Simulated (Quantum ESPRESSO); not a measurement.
# 1T-PdTe2, 1 layer: a series in biaxial strain, part 4 of 7

Wanted: a table for 1T-PdTe2, 1 layer against biaxial strain, and what can be fitted to it.

Quantum ESPRESSO 7.5; plane-wave DFT, PBE, GBRV ultrasoft pseudopotentials.

So far. Step 3 (Relaxing the ions, -4 %): The relaxation lowers the energy by 35 meV an atom. Step 4 (Self-consistent run, -4 %): By band count these two levels touch or overlap: there is no gap, and they are no band edges.

**6. Band structure, -4 %**

Bands along a path place the edges.

The input, m0.bands.in:

```
&control
  prefix = 'm0.bands'
  outdir = './out'
  pseudo_dir = './pseudo'
  calculation = 'bands'
/
&system
  ibrav = 0
  nat = 3
  ntyp = 2
  ecutwfc = 40
  ecutrho = 200
  occupations = 'smearing'
  smearing = 'fd'
  degauss = 0.002
  nbnd = 20
/
&electrons
  conv_thr = 1e-07
  mixing_beta = 0.4
  electron_maxstep = 120
  mixing_mode = 'plain'
/
ATOMIC_SPECIES
  Te  127.6000  te_pbe_v1.uspp.F.UPF
  Pd  106.4200  pd_pbe_v1.4.uspp.F.UPF
CELL_PARAMETERS angstrom
  3.87632079072000 0.00000000000000 0.00000000000000
  -1.93816039488000 3.35699227776000 0.00000000000000
  0.00000000000000 0.00000000000000 17.54099796700000
ATOMIC_POSITIONS crystal
  Te  0.666666666700 0.333333333300 0.414292539900
  Pd  0.000000000000 0.000000000000 0.500000000000
  Te  0.333333333300 0.666666666700 0.585707460100
K_POINTS crystal_b
4
  0.0000000000 0.0000000000 0.0000000000 12
  0.5000000000 0.0000000000 0.0000000000 12
  0.3333333333 0.3333333333 0.0000000000 12
  0.0000000000 0.0000000000 0.0000000000 1
```

On the command line:

```console
$ cp -r out/m0.scf.save out/m0.bands.save
$ cp out/m0.scf.xml out/m0.bands.xml
$ OMP_NUM_THREADS=1 mpirun -n 4 pw.x -nk 4 -in m0.bands.in > m0.bands.out
```

The program printed:

```text
[banner, memory and clock lines left out]
Program PWSCF v.7.5 starts

          URL

     Atomic positions and unit cell read from directory:
     ./out/m0.bands.save/

     Message from routine setup:
     using ibrav=0 with symmetry is DISCOURAGED, use correct ibrav instead

     G-vector sticks info

     bravais-lattice index     =            0
     lattice parameter (alat)  =       7.3252  a.u.
     unit-cell volume          =    1540.3555 (a.u.)^3
     number of atoms/cell      =            3
     number of atomic types    =            2
     number of electrons       =        28.00
     number of Kohn-Sham states=           20
     kinetic-energy cutoff     =      40.0000  Ry
     charge density cutoff     =     200.0000  Ry
     Exchange-correlation=  SLA  PW   PBX  PBC
                           (   1   4   3   4   0   0   0)

     celldm(1)=   7.325185  celldm(2)=   0.000000  celldm(3)=   0.000000
     celldm(4)=   0.000000  celldm(5)=   0.000000  celldm(6)=   0.000000

     crystal axes: (cart. coord. in units of alat)
               a(1) = (   1.000000   0.000000   0.000000 )
               a(2) = (  -0.500000   0.866025   0.000000 )
               a(3) = (   0.000000   0.000000   4.525167 )

     reciprocal axes: (cart. coord. in units 2 pi/alat)
               b(1) = (  1.000000  0.577350 -0.000000 )
               b(2) = (  0.000000  1.154701  0.000000 )
               b(3) = (  0.000000 -0.000000  0.220986 )

     PseudoPot. # 1 for Te read from file:
     ./pseudo/te_pbe_v1.uspp.F.UPF
     Pseudo is Ultrasoft + core correction, Zval =  6.0
     Generated by new atomic code, or converted to UPF format
     Using radial grid of  891 points,  5 beta functions with:
                l(1) =   0
                l(2) =   0
                l(3) =   1
                l(4) =   1
                l(5) =   2
     Q(r) pseudized with  6 coefficients,  rinner =    1.800   1.800   1.800
                                                       1.800   1.800

     PseudoPot. # 2 for Pd read from file:
     ./pseudo/pd_pbe_v1.4.uspp.F.UPF
     Pseudo is Ultrasoft + core correction, Zval = 16.0
     Generated by new atomic code, or converted to UPF format
     Using radial grid of  887 points,  6 beta functions with:
                l(1) =   0
                l(2) =   0
                l(3) =   1
                l(4) =   1
                l(5) =   2
                l(6) =   2
     Q(r) pseudized with  8 coefficients,  rinner =    1.130   1.130   1.130
                                                       1.130   1.130

     atomic species   valence    mass     pseudopotential
     Te                6.00   127.60000     Te( 1.00)
     Pd               16.00   106.42000     Pd( 1.00)

     12 Sym. Ops., with inversion, found

   Cartesian axes

     site n.     atom                  positions (alat units)
         1        Te     tau(   1) = (   0.5000000   0.2886751   1.8747428  )
         2        Pd     tau(   2) = (   0.0000000   0.0000000   2.2625834  )
         3        Te     tau(   3) = (   0.0000000   0.5773503   2.6504239  )

     number of k points=    37  Fermi-Dirac smearing, width (Ry)=  0.0020
                       cart. coord. in units 2pi/alat
        k(    1) = (   0.0000000   0.0000000   0.0000000), wk =   0.0540541
        k(    2) = (   0.0416667   0.0240563   0.0000000), wk =   0.0540541
        k(    3) = (   0.0833333   0.0481125   0.0000000), wk =   0.0540541
        k(    4) = (   0.1250000   0.0721688   0.0000000), wk =   0.0540541
        k(    5) = (   0.1666667   0.0962250   0.0000000), wk =   0.0540541
        k(    6) = (   0.2083333   0.1202813   0.0000000), wk =   0.0540541
        k(    7) = (   0.2500000   0.1443376   0.0000000), wk =   0.0540541
        k(    8) = (   0.2916667   0.1683938   0.0000000), wk =   0.0540541
        k(    9) = (   0.3333333   0.1924501   0.0000000), wk =   0.0540541
        k(   10) = (   0.3750000   0.2165064   0.0000000), wk =   0.0540541
        k(   11) = (   0.4166667   0.2405626   0.0000000), wk =   0.0540541
        k(   12) = (   0.4583333   0.2646189   0.0000000), wk =   0.0540541
        k(   13) = (   0.5000000   0.2886751   0.0000000), wk =   0.0540541
        k(   14) = (   0.4861111   0.3127314   0.0000000), wk =   0.0540541
        k(   15) = (   0.4722222   0.3367877   0.0000000), wk =   0.0540541
        k(   16) = (   0.4583333   0.3608439   0.0000000), wk =   0.0540541
        k(   17) = (   0.4444444   0.3849002   0.0000000), wk =   0.0540541
        k(   18) = (   0.4305556   0.4089564   0.0000000), wk =   0.0540541
        k(   19) = (   0.4166667   0.4330127   0.0000000), wk =   0.0540541
        k(   20) = (   0.4027778   0.4570690   0.0000000), wk =   0.0540541
        k(   21) = (   0.3888889   0.4811252   0.0000000), wk =   0.0540541
        k(   22) = (   0.3750000   0.5051815   0.0000000), wk =   0.0540541
        k(   23) = (   0.3611111   0.5292377   0.0000000), wk =   0.0540541
        k(   24) = (   0.3472222   0.5532940   0.0000000), wk =   0.0540541
        k(   25) = (   0.3333333   0.5773503   0.0000000), wk =   0.0540541
        k(   26) = (   0.3055556   0.5292377   0.0000000), wk =   0.0540541
        k(   27) = (   0.2777778   0.4811252   0.0000000), wk =   0.0540541
        k(   28) = (   0.2500000   0.4330127   0.0000000), wk =   0.0540541
        k(   29) = (   0.2222222   0.3849002   0.0000000), wk =   0.0540541
        k(   30) = (   0.1944444   0.3367877   0.0000000), wk =   0.0540541
        k(   31) = (   0.1666667   0.2886751   0.0000000), wk =   0.0540541
        k(   32) = (   0.1388889   0.2405626   0.0000000), wk =   0.0540541
        k(   33) = (   0.1111111   0.1924501   0.0000000), wk =   0.0540541
        k(   34) = (   0.0833333   0.1443376   0.0000000), wk =   0.0540541
        k(   35) = (   0.0555556   0.0962250   0.0000000), wk =   0.0540541
        k(   36) = (   0.0277778   0.0481125   0.0000000), wk =   0.0540541
        k(   37) = (   0.0000000   0.0000000   0.0000000), wk =   0.0540541

     Dense  grid:    73805 G-vectors     FFT dimensions: (  36,  36, 150)

     Smooth grid:    52615 G-vectors     FFT dimensions: (  30,  30, 135)

     The potential is recalculated from file :
     ./out/m0.bands.save/charge-density

     negative rho (up, down):  8.180E-02 0.000E+00
     Starting wfcs are   20 randomized atomic wfcs

     Band Structure Calculation
     Davidson diagonalization with overlap

     ethr =  3.57E-10,  avg # of iterations = 48.5

     End of band structure calculation

          k = 0.0000 0.0000 0.0000 (  6649 PWs)   bands (ev):

   -50.9851 -50.9450 -50.9450 -12.5439 -11.1681  -5.0313  -4.6269  -4.6269
    -3.3532  -3.3532  -2.1637  -0.9954   0.4207   0.4207   1.9989   1.9989
[...]
k = 0.2083 0.1203 0.0000 (  6597 PWs)   bands (ev):

   -50.9848 -50.9471 -50.9455 -12.1136 -11.0223  -4.8305  -4.5983  -4.4994
    -3.7605  -3.4068  -2.5105  -1.0815  -0.6282  -0.1729   0.3505   1.6675
     4.4769   4.8019   5.1760   5.7359

          k = 0.2500 0.1443 0.0000 (  6601 PWs)   bands (ev):

   -50.9846 -50.9479 -50.9457 -11.9410 -10.9725  -4.8650  -4.4705  -4.4438
    -3.9939  -3.3868  -2.6228  -1.4018  -0.8401  -0.4136   0.3645   1.6209
     4.5399   4.8709   5.1031   5.9455

          k = 0.2917 0.1684 0.0000 (  6585 PWs)   bands (ev):

   -50.9845 -50.9486 -50.9459 -11.7521 -10.9249  -4.9034  -4.4529  -4.3597
    -4.1769  -3.3390  -2.6990  -1.7462  -1.0980  -0.6672   0.5304   1.5898
     4.3074   5.0673   5.2332   6.0202

          k = 0.3333 0.1925 0.0000 (  6583 PWs)   bands (ev):

   -50.9844 -50.9493 -50.9461 -11.5560 -10.8849  -5.0048  -4.4987  -4.4473
    -4.0707  -3.2635  -2.7295  -2.1158  -1.3087  -0.9186   0.7276   1.5696
     4.0475   5.2310   5.4417   5.8323

          k = 0.3750 0.2165 0.0000 (  6571 PWs)   bands (ev):

   -50.9843 -50.9499 -50.9462 -11.3645 -10.8589  -5.2162  -4.5159  -4.4504
    -3.9538  -3.1682  -2.7241  -2.4541  -1.4838  -1.1524   0.9030   1.5567
     3.8489   5.2477   5.5616   5.8653

          k = 0.4167 0.2406 0.0000 (  6568 PWs)   bands (ev):

   -50.9842 -50.9504 -50.9463 -11.1911 -10.8541  -5.4415  -4.4573  -4.4242
    -3.9079  -3.0690  -2.8198  -2.5773  -1.6420  -1.3504   1.0301   1.5489
     3.7312   5.1518   5.5694   6.1345

          k = 0.4583 0.2646 0.0000 (  6570 PWs)   bands (ev):

   -50.9841 -50.9506 -50.9464 -11.0493 -10.8779  -5.6002  -4.4635  -4.2772
    -3.9643  -2.9899  -2.9792  -2.5059  -1.7750  -1.4884   1.1018   1.5446
     3.6821   5.0556   5.6372   6.1162

          k = 0.5000 0.2887 0.0000 (  6572 PWs)   bands (ev):

   -50.9841 -50.9507 -50.9464 -10.9642 -10.9215  -5.6567  -4.4659  -4.1273
    -4.0871  -3.0339  -2.9589  -2.4608  -1.8341  -1.5390   1.1242   1.5433
     3.6713   5.0194   5.6992   6.0065

          k = 0.4861 0.3127 0.0000 (  6574 PWs)   bands (ev):

   -50.9841 -50.9507 -50.9464 -10.9615 -10.9201  -5.6497  -4.4801  -4.1250
    -4.0707  -3.0423  -2.9586  -2.4783  -1.8279  -1.5474   1.1215   1.4965
     3.7064   5.0765   5.7194   6.0227

          k = 0.4722 0.3368 0.0000 (  6582 PWs)   bands (ev):

   -50.9841 -50.9507 -50.9465 -10.9534 -10.9161  -5.6287  -4.5163  -4.1181
    -4.0282  -3.0696  -2.9569  -2.5281  -1.8104  -1.5697   1.1131   1.3680
     3.8066   5.2271   5.7886   6.0725

          k = 0.4583 0.3608 0.0000 (  6582 PWs)   bands (ev):

   -50.9841 -50.9506 -50.9466 -10.9403 -10.9096  -5.5939  -4.5630  -4.1074
    -3.9717  -3.1215  -2.9523  -2.6013  -1.7848  -1.5991   1.0976   1.1856
     3.9576   5.4130   5.9374   6.1593

          k = 0.4444 0.3849 0.0000 (  6570 PWs)   bands (ev):

   -50.9841 -50.9505 -50.9468 -10.9230 -10.9009  -5.5456  -4.6122  -4.0947
    -3.9104  -3.2062  -2.9426  -2.6820  -1.7564  -1.6293   0.9797   1.0737
     4.1378   5.5715   6.1966   6.2862

          k = 0.4306 0.4090 0.0000 (  6568 PWs)   bands (ev):

   -50.9841 -50.9504 -50.9470 -10.9022 -10.8901  -5.4842  -4.6594  -4.0832
    -3.8503  -3.3267  -2.9254  -2.7547  -1.7320  -1.6569   0.7767   1.0400
     4.3221   5.6975   6.4267   6.5396

          k = 0.4167 0.4330 0.0000 (  6558 PWs)   bands (ev):

   -50.9841 -50.9503 -50.9473 -10.8794 -10.8778  -5.4104  -4.7018  -4.0806
    -3.7955  -3.4706  -2.8990  -2.8132  -1.7196  -1.6814   0.5981   0.9953
     4.4860   5.8135   6.3671   6.7724

          k = 0.4028 0.4571 0.0000 (  6564 PWs)   bands (ev):

   -50.9840 -50.9501 -50.9476 -10.8643 -10.8558  -5.3249  -4.7378  -4.1040
    -3.7490  -3.6077  -2.8631  -2.8597  -1.7257  -1.7038   0.4608   0.9390
     4.6109   5.9317   6.2389   7.0599

          k = 0.3889 0.4811 0.0000 (  6560 PWs)   bands (ev):

   -50.9840 -50.9499 -50.9479 -10.8501 -10.8335  -5.2289  -4.7665  -4.1802
    -3.7123  -3.6980  -2.8980  -2.8199  -1.7527  -1.7256   0.3755   0.8709
     4.6881   6.0549   6.1557   7.3999

          k = 0.3750 0.5052 0.0000 (  6534 PWs)   bands (ev):

   -50.9840 -50.9497 -50.9482 -10.8359 -10.8143  -5.1236  -4.7873  -4.3121
    -3.7283  -3.6865  -2.9302  -2.7745  -1.7943  -1.7486   0.3449   0.7917
     4.7213   6.1294   6.1797   7.6155

          k = 0.3611 0.5292 0.0000 (  6540 PWs)   bands (ev):

   -50.9840 -50.9495 -50.9485 -10.8222 -10.8006  -5.0109  -4.7999  -4.4689
    -3.7221  -3.6720  -2.9563  -2.7352  -1.8351  -1.7742   0.3641   0.7031
     4.7249   6.1553   6.2934   7.4695

          k = 0.3472 0.5533 0.0000 (  6532 PWs)   bands (ev):

   -50.9840 -50.9493 -50.9488 -10.8096 -10.7946  -4.8939  -4.8047  -4.6228
    -3.7020  -3.6697  -2.9746  -2.7106  -1.8549  -1.8038   0.4229   0.6080
     4.7167   6.2222   6.3611   7.2498

          k = 0.3333 0.5774 0.0000 (  6540 PWs)   bands (ev):

   -50.9840 -50.9490 -50.9490 -10.7987 -10.7987  -4.8022  -4.8022  -4.7321
    -3.6809  -3.6809  -2.9816  -2.7036  -1.8382  -1.8382   0.5102   0.5102
     4.7116   6.3193   6.3193   7.1671

          k = 0.3056 0.5292 0.0000 (  6545 PWs)   bands (ev):

   -50.9840 -50.9494 -50.9485 -10.8448 -10.7843  -4.9757  -4.7809  -4.5178
    -3.7460  -3.6675  -2.9466  -2.7040  -1.9210  -1.6941   0.3248   0.7278
     4.7436   5.9533   6.5748   7.3747

          k = 0.2778 0.4811 0.0000 (  6565 PWs)   bands (ev):

   -50.9840 -50.9497 -50.9480 -10.9484 -10.7829  -5.0577  -4.7530  -4.2932
    -3.8459  -3.7147  -2.8454  -2.6422  -2.0050  -1.4587   0.1848   0.9433
     4.8481   5.5573   6.8467   7.0811

          k = 0.2500 0.4330 0.0000 (  6565 PWs)   bands (ev):

   -50.9841 -50.9497 -50.9475 -11.1076 -10.7967  -5.0204  -4.7430  -4.1110
    -3.9219  -3.8112  -2.7410  -2.4818  -2.0265  -1.1889   0.1208   1.0953
     5.0128   5.2774   6.4788   7.2378

          k = 0.2222 0.3849 0.0000 (  6597 PWs)   bands (ev):

   -50.9842 -50.9494 -50.9470 -11.3093 -10.8263  -4.8909  -4.7645  -4.0237
    -3.9299  -3.8949  -2.7153  -2.2254  -1.9068  -0.9215   0.1539   1.1429
     5.1401   5.1909   6.0283   7.1013

          k = 0.1944 0.3368 0.0000 (  6581 PWs)   bands (ev):

   -50.9844 -50.9490 -50.9465 -11.5345 -10.8698  -4.8008  -4.7222  -4.1448
    -3.8743  -3.8280  -2.7294  -1.8808  -1.6832  -0.6894   0.2970   1.0888
     5.0976   5.2340   5.7644   6.6899

          k = 0.1667 0.2887 0.0000 (  6583 PWs)   bands (ev):

   -50.9845 -50.9483 -50.9461 -11.7640 -10.9235  -4.8245  -4.5855  -4.3183
    -3.7829  -3.7257  -2.7021  -1.4586  -1.4295  -0.5300   0.5486   0.9855
     4.9964   5.0464   5.7982   6.3146

          k = 0.1389 0.2406 0.0000 (  6605 PWs)   bands (ev):

   -50.9847 -50.9476 -50.9458 -11.9812 -10.9823  -4.8209  -4.5406  -4.4852
    -3.6786  -3.6075  -2.6059  -1.1586  -0.9782  -0.4797   0.8812   0.9110
     4.6978   4.9264   5.8601   6.0433

          k = 0.1111 0.1925 0.0000 (  6587 PWs)   bands (ev):

   -50.9848 -50.9468 -50.9455 -12.1734 -11.0405  -4.7896  -4.6797  -4.5225
    -3.5761  -3.5019  -2.4650  -0.8429  -0.5747  -0.4471   0.9294   1.2429
     4.4286   4.7658   5.6549   6.1170

          k = 0.0833 0.1443 0.0000 (  6605 PWs)   bands (ev):

   -50.9849 -50.9461 -50.9453 -12.3312 -11.0924  -4.8256  -4.7395  -4.5566
    -3.4854  -3.4283  -2.3300  -0.6982  -0.4642  -0.0159   1.0863   1.5736
     4.2021   4.6086   5.4194   5.9279

          k = 0.0556 0.0962 0.0000 (  6637 PWs)   bands (ev):

   -50.9850 -50.9455 -50.9451 -12.4480 -11.1332  -4.9376  -4.6849  -4.5924
    -3.4143  -3.3838  -2.2338  -0.8466  -0.0570   0.2671   1.4184   1.8215
     4.0205   4.4795   5.2206   5.4835

          k = 0.0278 0.0481 0.0000 (  6631 PWs)   bands (ev):

   -50.9851 -50.9451 -50.9450 -12.5197 -11.1592  -5.0076  -4.6428  -4.6178
    -3.3689  -3.3605  -2.1805  -0.9556   0.2826   0.3889   1.8115   1.9594
     3.8930   4.3874   5.0768   5.0789

          k = 0.0000 0.0000 0.0000 (  6649 PWs)   bands (ev):

   -50.9851 -50.9450 -50.9450 -12.5439 -11.1681  -5.0313  -4.6269  -4.6269
    -3.3532  -3.3532  -2.1637  -0.9954   0.4207   0.4207   1.9989   1.9989
     3.8446   4.3471   4.9008   5.0220

     XML data file, pseudopotentials, collected wavefunctions

                                        0.00s GPU  (     431 calls)
```

Elapsed: 18 s, on 4 MPI ranks of Arm Neoverse V1, shared host; peak memory 0.33 GiB.

Numbers from this step:

| Property | Result |
| --- | --- |
| valence top, on the run's zero | 0.4207 eV |
| conduction bottom, on the run's zero | 0.1208 eV |

Band numbers count within the set of bands kept for display. The electronic bands at the labelled points (eV, zero at the Fermi level; # counts the bands kept):

| point | #6 | #7 | #8 | #9 | #10 | #11 | #12 | #13 |
| --- | --- | --- | --- | --- | --- | --- | --- | --- |
| Γ | -2.39 | -1.23 | 0.19 | 0.19 | 1.77 | 1.77 | 3.61 | 4.12 |
| M | -3.19 | -2.69 | -2.06 | -1.77 | 0.89 | 1.31 | 3.44 | 4.79 |
| K | -3.21 | -2.93 | -2.07 | -2.07 | 0.28 | 0.28 | 4.48 | 6.09 |
| Γ | -2.39 | -1.23 | 0.19 | 0.19 | 1.77 | 1.77 | 3.61 | 4.12 |

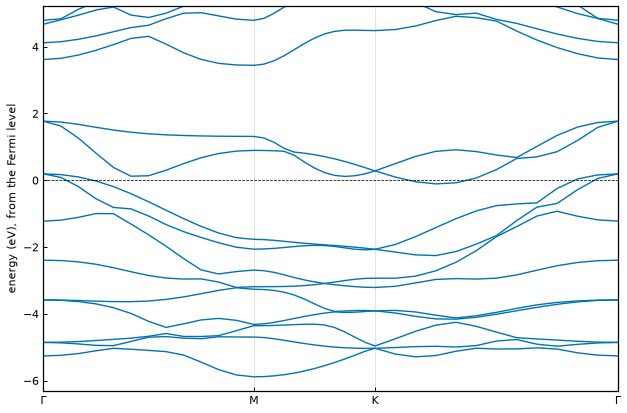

Electronic bands along the path.

By band count these two levels touch or overlap: there is no gap, and they are no band edges.

(Continued in part 5 of 7.)

[Logs are printed without paths, hosts, clocks, repeated set-up lines and the standing remarks that a program may print on its own settings, such as how far it seeks lower states.]

[Hosts, paths, dates, database ids (printed as entryN), source tags and the programs' standing remarks are cut or masked in the printed files.]

[Maps of the electrostatic potential energy from the unnamed code leave out the sawtooth potential of an applied field or a dipole correction, so their vacuum need not be flat; planar profiles and work functions include it.]
